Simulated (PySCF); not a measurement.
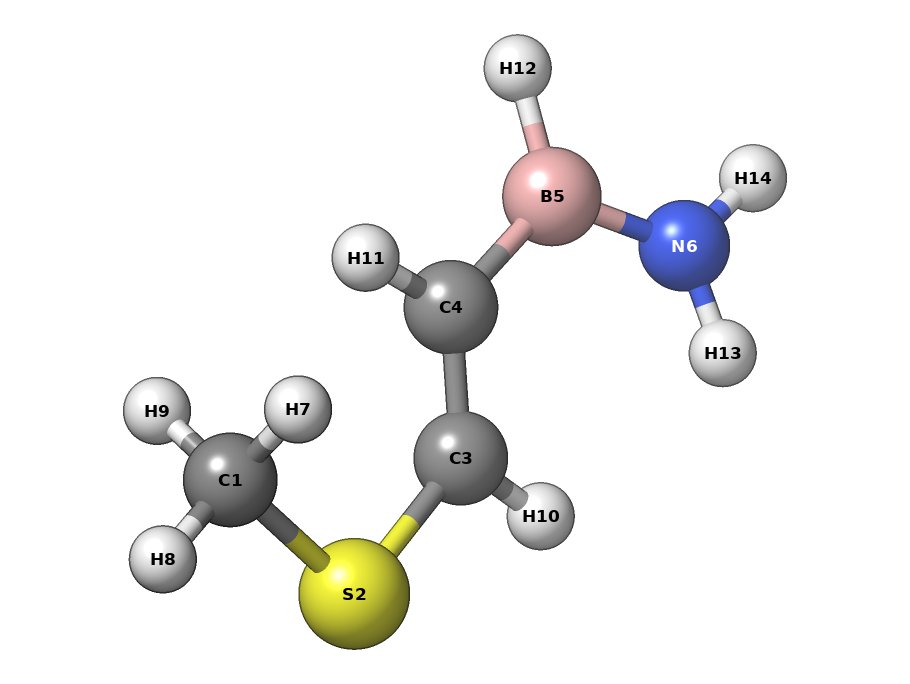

Computed geometry: GFN2-xTB optimisation. No frequency run is at hand to confirm it as a minimum. Method: B3LYP/pcJ-1 indirect spin-spin coupling, non-relativistic, gas phase (PySCF 2.14.0). Isotopes: 11B, 13C, 1H, 15N, 33S.

Give the spin–spin coupling constants of these pairs, with the number of bonds between them: B5/H12, B5/N6, N6/H13, C4/N6, B5/H13, B5/H14, S2/B5, C3/N6, N6/H11.

| pair | bonds apart | J (Hz) |
| --- | --- | --- |
| B5, H12 | 1 | 132.5 |
| B5, N6 | 1 | −30.8 |
| N6, H13 | 1 | −83.3 |
| C4, N6 | 2 | −0.9 |
| B5, H13 | 2 | −0.8 |
| B5, H14 | 2 | 1.3 |
| S2, B5 | 3 | 1.9 |
| C3, N6 | 3 | −2.1 |
| N6, H11 | 3 | −3.4 |

The geometry is semi-empirical. Around B such bond lengths and angles can be off by a tenth of an ångström or more and by several degrees, and values that hang on the shape move with them.

The B3LYP/pcJ-1 indirect spin-spin coupling run behind this (14 atoms in its input) took 91 s of wall time on one thread of Arm Neoverse N1, with a peak memory of 0.98 GiB. The host was shared with other jobs.
